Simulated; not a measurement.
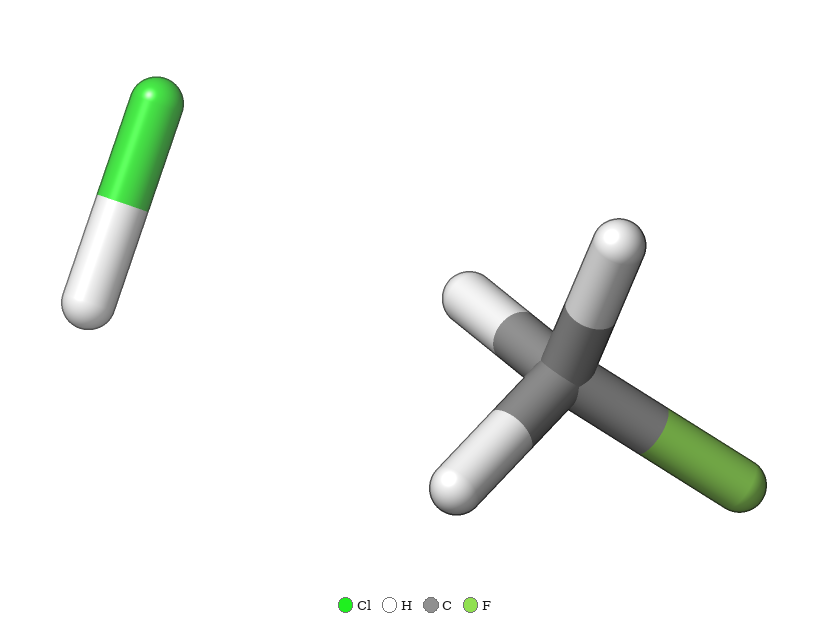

Computed geometry: PBE-D4/def2-SVP optimisation. No frequency run is at hand to confirm it as a minimum.

Give the structural formula.

SMILES: CF.Cl

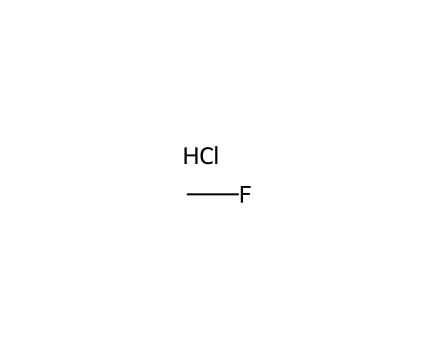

The calculation behind this (7 atoms in its input) took 17 s (wall time) on 2 threads (processor not recorded). The program was a development build.
